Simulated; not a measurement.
**Geometry relaxation of AlWH9O2 (part 1 of 2)**

System: AlWH9O2.
Method: RKS B3LYP/def2-SVP.

The input holds or restrains some coordinates. It belongs to a series of runs on one base structure; here: pulled along the bonds that form and break, towards end A. Figures and captions count atoms from 1; the log counts them from 0 in places.

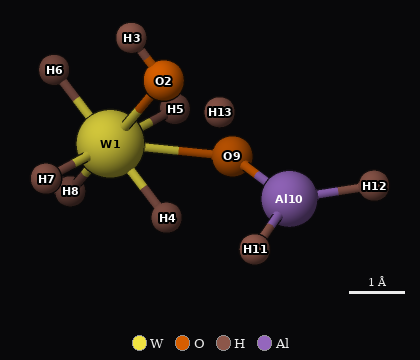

**Figure 1.** The starting structure (ball-and-stick view, seen at a tilt; atoms are numbered from 1 in the order of the input). Sticks mark near contacts. Bond lengths as drawn: Al–H 1.56 Å, Al–O 1.78 Å, H–O 1.01 Å, H–W 1.72 Å and O–W 2.24 to 2.29 Å.

Input file:
```yaml
crystal:
  periodic: [false, false, false]
  atoms:
    - { symbol: W, position_ang: [0.0, 0.0, 0.0] }
    - { symbol: O, position_ang: [0.0, 0.0, 2.29] }
    - { symbol: H, position_ang: [-0.9095, -0.2814, 2.6271] }
    - { symbol: H, position_ang: [1.72, 0.0, 0.0] }
    - { symbol: H, position_ang: [0.0, 1.72, 0.0] }
    - { symbol: H, position_ang: [-1.72, 0.0, 0.0] }
    - { symbol: H, position_ang: [0.0, -1.72, 0.0] }
    - { symbol: H, position_ang: [0.0, 0.0, -1.72] }
    - { symbol: O, position_ang: [1.4721, 1.5335, 0.7063] }
    - { symbol: Al, position_ang: [2.9226, 1.1852, 1.6775] }
    - { symbol: H, position_ang: [3.4691, -0.2732, 1.7677] }
    - { symbol: H, position_ang: [3.6472, 2.3382, 2.4384] }
    - { symbol: H, position_ang: [0.9164, 0.9546, 1.8652] }
basis:
  gaussian: { orbitals: def2-SVP }
hamiltonian:
  xc: b3lyp
relax:
  f_tol: 0.15
  max_steps: 25
  restrain:
    - { distance: [0, 8], at: 3.14, k: 30.0 }
    - { distance: [12, 1], at: 2.21, k: 30.0 }
    - { distance: [0, 1], at: 1.94, k: 30.0 }
    - { distance: [12, 8], at: 1.01, k: 30.0 }
```

Launch command:
```bash
dft run input.yaml --threads 4 --pin off --max-ram 5120MiB --backend cpu --events-out ev --progress --plain --runs-dir out
```

What the program printed:
```
The last accepted step is kept in [file] (removed where the run ends without a failure and the disk answers)
Engine: dft, aarch64-unknown-linux-gnu
Functional definition: B3LYP
  parameter a0 = 0.2
  parameter ax = 0.72
  parameter ac = 0.81
  exchange = (1 - a0 - ax)*slater_x + ax*b88_x + a0*exact_x
  correlation = (1 - ac)*vwn_rpa_c + ac*lyp_c
1303 factors; integrals over basis functions are off by at most 3.7e-4 eV
mean field evaluation 1: about -12641.4367 eV, gradient 6.9e1 eV
mean field evaluation 2: about -12458.5155 eV, gradient 2.7e2 eV
mean field evaluation 4: about -12648.8376 eV, gradient 2.9e1 eV
mean field evaluation 8: about -12650.9992 eV, gradient 6.7e-1 eV
mean field evaluation 16: about -12651.0466 eV, gradient 6.9e-3 eV
mean field evaluation 32: about -12651.0466 eV, gradient 4.8e-5 eV
mean field -12651.04661796 eV, -464.9173880226 hartree, gradient 1.5e-5 eV, S^2 0.000000; 4 other end points of the search recorded, 0 dependent functions left out
the calculation of the forces begins
reference -12651.04696898 eV, -464.9174009223 hartree; 26, 26 occupied and 97, 97 virtual orbitals, 1303 factors
relax step   1: F+E_penalty+E_count = -12651.04661796 eV  Δ(F+E_penalty+E_count) = +0.000e0 eV  max|allowed force component| = 6.335e0 eV/Å  E_restraint = 26.47422635 eV  max|allowed force component, restraints' pulls added| = 2.221e1 eV/Å  Δτ_max = 0.0000 Å  (97 SCF iters, accepted)
  distance W 0 - O 8 = 2.2400 Å
  distance H 12 - O 1 = 1.3898 Å
  distance W 0 - O 1 = 2.2900 Å
  distance H 12 - O 8 = 1.4096 Å
these checks for a lower state are left out or cut short: starts, cluster_reference, orbital_swaps, neighbouring_geometries, increment
1303 factors; integrals over basis functions are off by at most 5.3e-4 eV
mean field -12651.96674507 eV, -464.9512020701 hartree, gradient 1.0e-5 eV, S^2 0.000000; 0 other end points of the search recorded, 0 dependent functions left out
[... from here on the field's lines of each further geometry are left out, up to the last ...]
relax step   2: F+E_penalty+E_count = -12651.96674507 eV  Δ(F+E_penalty+E_count) = -9.201e-1 eV  max|allowed force component| = 7.892e0 eV/Å  E_restraint = 11.74362579 eV  max|allowed force component, restraints' pulls added| = 1.646e1 eV/Å  Δτ_max = 0.1923 Å  (61 SCF iters, accepted)
relax step   3: F+E_penalty+E_count = -12653.12463505 eV  Δ(F+E_penalty+E_count) = -1.158e0 eV  max|allowed force component| = 5.514e0 eV/Å  E_restraint = 3.86929609 eV  max|allowed force component, restraints' pulls added| = 7.554e0 eV/Å  Δτ_max = 0.1948 Å  (52 SCF iters, accepted)
relax step   4: F+E_penalty+E_count = -12654.37441916 eV  Δ(F+E_penalty+E_count) = -1.250e0 eV  max|allowed force component| = 2.906e0 eV/Å  E_restraint = 0.67199155 eV  max|allowed force component, restraints' pulls added| = 4.448e0 eV/Å  Δτ_max = 0.1948 Å  (53 SCF iters, accepted)
relax step   5: F+E_penalty+E_count = -12655.89195588 eV  Δ(F+E_penalty+E_count) = -1.518e0 eV  max|allowed force component| = 1.626e0 eV/Å  E_restraint = 0.04966118 eV  max|allowed force component, restraints' pulls added| = 1.626e0 eV/Å  Δτ_max = 0.1948 Å  (44 SCF iters, accepted)
relax step   6: F+E_penalty+E_count = -12656.98776247 eV  Δ(F+E_penalty+E_count) = -1.096e0 eV  max|allowed force component| = 1.311e0 eV/Å  E_restraint = 0.01128708 eV  max|allowed force component, restraints' pulls added| = 1.143e0 eV/Å  Δτ_max = 0.1996 Å  (41 SCF iters, accepted)
relax step   7: F+E_penalty+E_count = -12657.67809754 eV  Δ(F+E_penalty+E_count) = -6.903e-1 eV  max|allowed force component| = 1.154e0 eV/Å  E_restraint = 0.00345276 eV  max|allowed force component, restraints' pulls added| = 1.117e0 eV/Å  Δτ_max = 0.1949 Å  (39 SCF iters, accepted)
relax step   8: F+E_penalty+E_count = -12658.03664849 eV  Δ(F+E_penalty+E_count) = -3.586e-1 eV  max|allowed force component| = 1.007e0 eV/Å  E_restraint = 0.01743335 eV  max|allowed force component, restraints' pulls added| = 9.642e-1 eV/Å  Δτ_max = 0.1987 Å  (34 SCF iters, accepted)
relax step   9: F+E_penalty+E_count = -12658.28664807 eV  Δ(F+E_penalty+E_count) = -2.500e-1 eV  max|allowed force component| = 1.038e0 eV/Å  E_restraint = 0.02416044 eV  max|allowed force component, restraints' pulls added| = 8.663e-1 eV/Å  Δτ_max = 0.1949 Å  (35 SCF iters, accepted)
relax step  10: F+E_penalty+E_count = -12658.54084035 eV  Δ(F+E_penalty+E_count) = -2.542e-1 eV  max|allowed force component| = 8.942e-1 eV/Å  E_restraint = 0.02427264 eV  max|allowed force component, restraints' pulls added| = 8.942e-1 eV/Å  Δτ_max = 0.1950 Å  (37 SCF iters, accepted)
relax step  11: F+E_penalty+E_count = -12658.76526370 eV  Δ(F+E_penalty+E_count) = -2.244e-1 eV  max|allowed force component| = 8.696e-1 eV/Å  E_restraint = 0.01147479 eV  max|allowed force component, restraints' pulls added| = 9.249e-1 eV/Å  Δτ_max = 0.1970 Å  (37 SCF iters, accepted)
relax step  12: F+E_penalty+E_count = -12658.95538522 eV  Δ(F+E_penalty+E_count) = -1.901e-1 eV  max|allowed force component| = 7.440e-1 eV/Å  E_restraint = 0.01399280 eV  max|allowed force component, restraints' pulls added| = 5.260e-1 eV/Å  Δτ_max = 0.1999 Å  (38 SCF iters, accepted)
relax step  13: F+E_penalty+E_count = -12659.03948720 eV  Δ(F+E_penalty+E_count) = -8.410e-2 eV  max|allowed force component| = 6.538e-1 eV/Å  E_restraint = 0.01435253 eV  max|allowed force component, restraints' pulls added| = 3.438e-1 eV/Å  Δτ_max = 0.2000 Å  (33 SCF iters, accepted)
relax step  14: F+E_penalty+E_count = -12659.07858426 eV  Δ(F+E_penalty+E_count) = -3.910e-2 eV  max|allowed force component| = 6.138e-1 eV/Å  E_restraint = 0.01163995 eV  max|allowed force component, restraints' pulls added| = 5.564e-1 eV/Å  Δτ_max = 0.1946 Å  (32 SCF iters, accepted)
relax step  15: F+E_penalty+E_count = -12659.12161313 eV  Δ(F+E_penalty+E_count) = -4.303e-2 eV  max|allowed force component| = 7.710e-1 eV/Å  E_restraint = 0.01280246 eV  max|allowed force component, restraints' pulls added| = 3.256e-1 eV/Å  Δτ_max = 0.1958 Å  (33 SCF iters, accepted)
relax step  16: F+E_penalty+E_count = -12659.16466788 eV  Δ(F+E_penalty+E_count) = -4.305e-2 eV  max|allowed force component| = 6.973e-1 eV/Å  E_restraint = 0.01334337 eV  max|allowed force component, restraints' pulls added| = 1.969e-1 eV/Å  Δτ_max = 0.2000 Å  (33 SCF iters, accepted)
relax step  17: F+E_penalty+E_count = -12659.20124210 eV  Δ(F+E_penalty+E_count) = -3.657e-2 eV  max|allowed force component| = 6.699e-1 eV/Å  E_restraint = 0.01507741 eV  max|allowed force component, restraints' pulls added| = 2.137e-1 eV/Å  Δτ_max = 0.1948 Å  (33 SCF iters, accepted)
relax step  18: F+E_penalty+E_count = -12659.24826041 eV  Δ(F+E_penalty+E_count) = -4.702e-2 eV  max|allowed force component| = 8.771e-1 eV/Å  E_restraint = 0.01689321 eV  max|allowed force component, restraints' pulls added| = 3.354e-1 eV/Å  Δτ_max = 0.1959 Å  (33 SCF iters, accepted)
relax step  19: F+E_penalty+E_count = -12659.29826389 eV  Δ(F+E_penalty+E_count) = -5.000e-2 eV  max|allowed force component| = 9.017e-1 eV/Å  E_restraint = 0.02050729 eV  max|allowed force component, restraints' pulls added| = 4.232e-1 eV/Å  Δτ_max = 0.1994 Å  (34 SCF iters, accepted)
relax step  20: F+E_penalty+E_count = -12659.30632365 eV  Δ(F+E_penalty+E_count) = -8.060e-3 eV  max|allowed force component| = 1.009e0 eV/Å  E_restraint = 0.02267979 eV  max|allowed force component, restraints' pulls added| = 2.707e-1 eV/Å  Δτ_max = 0.1980 Å  (33 SCF iters, accepted)
relax step  21: F+E_penalty+E_count = -12659.26426431 eV  Δ(F+E_penalty+E_count) = +4.206e-2 eV  max|allowed force component| = 1.164e0 eV/Å  E_restraint = 0.02332192 eV  max|allowed force component, restraints' pulls added| = 7.391e-1 eV/Å  Δτ_max = 0.1998 Å  (33 SCF iters, rejected (line search))
the calculation of the forces begins
reference -12659.31968021 eV, -465.2214174526 hartree; 26, 26 occupied and 97, 97 virtual orbitals, 1300 factors
relax step  22: F+E_penalty+E_count = -12659.31933822 eV  Δ(F+E_penalty+E_count) = -1.301e-2 eV  max|allowed force component| = 9.852e-1 eV/Å  E_restraint = 0.02291702 eV  max|allowed force component, restraints' pulls added| = 4.329e-2 eV/Å  Δτ_max = 0.0522 Å  (34 SCF iters, accepted)
  distance W 0 - O 8 = 3.1232 Å
  distance H 12 - O 1 = 2.2163 Å
  distance W 0 - O 1 = 1.9175 Å
  distance H 12 - O 8 = 0.9836 Å
1300 factors; integrals over basis functions are off by at most 6.7e-4 eV
mean field evaluation 224: about -12659.3193 eV, gradient 6.8e-4 eV
```

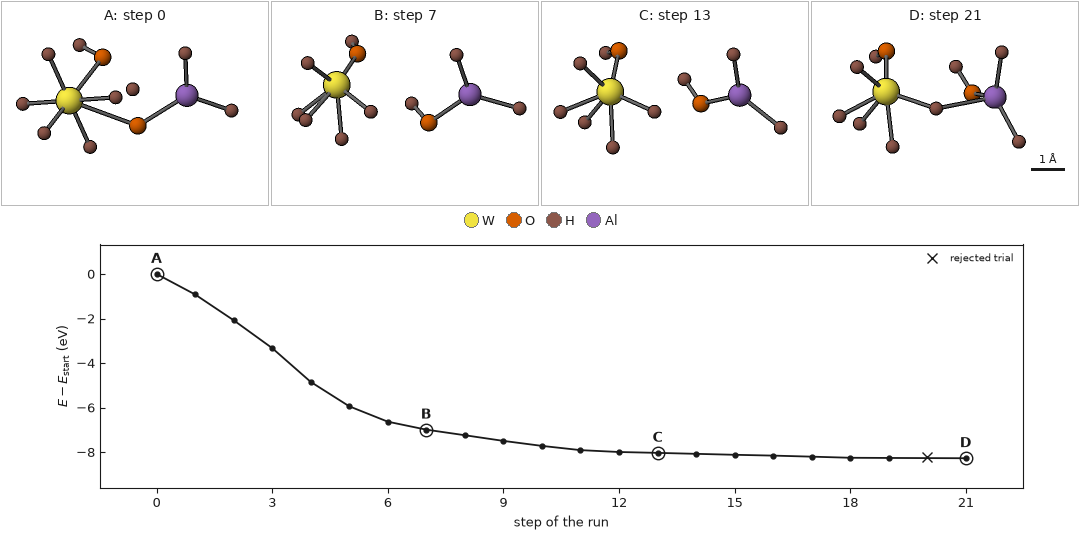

**Figure 2.** Frames of the restrained relaxation (ball-and-stick view, seen at a tilt) above the curves, on which the letters mark them (the first geometry is step 0 here and step 1 in the log).

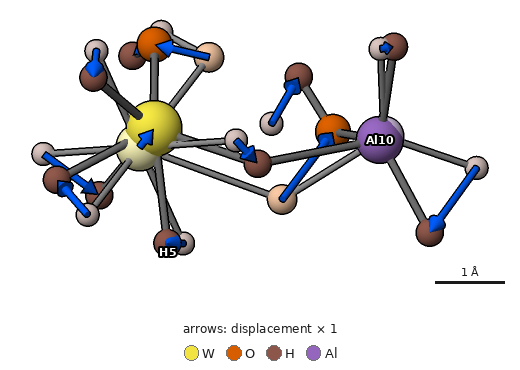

**Figure 3.** Start (faint) and end (solid) with the displacements as blue arrows, at true length (ball-and-stick view, seen at a tilt). The two geometries are laid on each other by the best rigid fit. The largest move after the best rigid fit is that of O9, 1.78 Å. By element the largest moves are O 1.78 Å, H 1.52 Å, W 0.36 Å, Al 0.08 Å. Distances before and after: W1–O9 2.240 → 3.123 Å, O9–H13 1.410 → 0.984 Å, H4–Al10 2.380 → 1.989 Å, W1–O2 2.290 → 1.917 Å. New bonds form: O9–H13 (1.41 → 0.98 Å). Bonds break: W1–O9 (2.24 → 3.12 Å). Among the angles that change: H5–W1–H7 180.0° → 117.0°, H4–W1–H6 180.0° → 120.5°, O2–W1–H8 180.0° → 121.1°. Over 21 geometry steps the energy falls by 8.273 eV. Largest force component: 6.3 eV/Å at the start, 0.99 eV/Å at the end. The line search rejected the trial step at point 20 (counted from 0) and went back. (Atoms are counted from 1 in the order of the input.)

```
mean field -12659.31933822 eV, -465.2214048846 hartree, gradient 1.3e-5 eV, S^2 0.000000; 1 other end points of the search recorded, 0 dependent functions left out
the calculation of the forces begins
reference -12659.31968021 eV, -465.2214174526 hartree; 26, 26 occupied and 97, 97 virtual orbitals, 1300 factors
Total energy: -12659.31968021 eV, -465.2214174526 hartree
Atom 0 at     0.241207    -0.224577     0.210406 Å, force    -0.108068     0.225806     0.985224 eV/Å
Atom 1 at    -0.564320    -0.426119     1.938752 Å, force     0.162556    -0.052623    -0.707502 eV/Å
Atom 2 at    -1.344933     0.035103     2.278109 Å, force    -0.007489    -0.006295     0.001761 eV/Å
Atom 3 at     1.878222     0.384991     0.079437 Å, force    -0.006663    -0.009549    -0.042852 eV/Å
Atom 4 at     0.412983     1.101206    -0.820059 Å, force     0.019033     0.009184    -0.007980 eV/Å
Atom 5 at    -1.054266     0.776811    -0.053802 Å, force    -0.014153    -0.009899    -0.001309 eV/Å
Atom 6 at     0.246689    -1.766408    -0.506089 Å, force    -0.007648    -0.009258    -0.010355 eV/Å
Atom 7 at    -0.655894    -0.429654    -1.193994 Å, force     0.006528    -0.000590    -0.003742 eV/Å
Atom 8 at     1.411237     1.661237     2.407890 Å, force    -0.613890    -0.822571     0.021887 eV/Å
Atom 9 at     2.886163     1.196281     1.589915 Å, force    -0.016221    -0.010350     0.043287 eV/Å
Atom 10 at     3.547911    -0.187266     2.018813 Å, force     0.002147    -0.000165    -0.007625 eV/Å
Atom 11 at     3.643173     2.352036     0.831675 Å, force     0.003280     0.006914    -0.006915 eV/Å
Atom 12 at     0.869730     0.983259     2.871145 Å, force     0.580588     0.679396    -0.263879 eV/Å
Dipole moment:    -0.473264    -0.324852     0.161723 e Å
```

Trajectory as extended XYZ (Å, eV, eV/Å), 17 of the 22 frames kept, from step=1 to step=22:
```
13
Properties=species:S:1:pos:R:3:forces:R:3 step=1 energy=-12651.04662
W     0.0000    0.0000    0.0000    4.1292   3.9121   6.3348
O     0.0000    0.0000    2.2900   -0.1187   0.0851  -2.3011
H    -0.9095   -0.2814    2.6271    1.6469   1.0117  -0.1082
H     1.7200    0.0000    0.0000    1.4050  -3.1473  -2.0854
H     0.0000    1.7200    0.0000   -2.9203   1.5133  -2.4019
H    -1.7200    0.0000    0.0000   -1.2836  -1.1056  -0.7898
H     0.0000   -1.7200    0.0000   -1.0736  -1.2434  -1.3154
H     0.0000    0.0000   -1.7200   -0.0385   0.0302   0.0701
O     1.4721    1.5335    0.7063   -1.1595  -1.5112   3.8449
Al    2.9226    1.1852    1.6775    1.4358  -0.0689  -0.2638
H     3.4691   -0.2732    1.7677   -0.0333  -0.1871  -0.0110
H     3.6472    2.3382    2.4384   -0.1618   0.3754   0.0070
H     0.9164    0.9546    1.8652   -1.8277   0.3358  -0.9802
13
Properties=species:S:1:pos:R:3:forces:R:3 step=2 energy=-12651.96674
W    -0.0804   -0.0870    0.0745    4.7210   4.1499   7.8920
O    -0.0725   -0.0938    2.2213    0.1094   0.2995  -2.8750
H    -0.9242   -0.2820    2.6384   -0.0284   0.0881   0.5725
H     1.7283   -0.0346   -0.0228    0.1477  -1.8119  -2.3157
H    -0.0309    1.7297   -0.0263   -1.7716   0.0641  -2.2800
H    -1.7444   -0.0163   -0.0101   -1.9779  -0.2905  -1.7175
H    -0.0157   -1.7446   -0.0174   -0.3797  -2.0015  -1.9392
H    -0.0014   -0.0005   -1.7113   -0.2662  -0.0947   0.8805
O     1.5519    1.6524    0.8346   -3.1472  -2.4284   3.7063
Al    2.9712    1.1811    1.6937    2.1002  -0.1296   0.2336
H     3.4702   -0.2793    1.7677    0.0588  -0.4079  -0.0039
H     3.6491    2.3452    2.4418    0.1990   0.4535   0.2278
H     1.0168    1.0866    1.7681    0.2350   2.1095  -2.3814
```

Time and hardware: the B3LYP/def2-SVP relaxation behind this (13 atoms in its input) needed 56 s on 4 threads of Arm Neoverse V2, with a peak memory of 0.31 GiB. The host was shared, so the time is rough. The program was a development build.
